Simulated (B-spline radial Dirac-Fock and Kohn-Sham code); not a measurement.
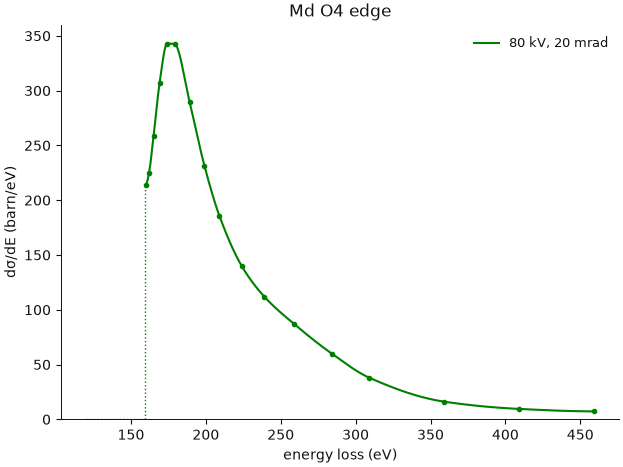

**Figure.** Energy-differential cross section of an inner-shell edge in electron energy loss, for the beam voltage and collection angle in the key. The figure is for the mendelevium atom, O4 (5d3/2) edge at 159.1 eV (a computed orbital energy). Level of theory: the first Born approximation on oscillator strengths in a Dirac–Hartree–Slater potential with a Latter tail, continuum alone (no white lines or fine structure); calculated with a B-spline radial atomic code.

Summarise the result.

The spectrum shows a delayed maximum about 15 eV above the edge: 210 b/eV just above threshold, 340 b/eV at most and 7.3 b/eV 300 eV higher, for 80 kV, 20 mrad. Integrated over the first 100 eV that is 20000 b.
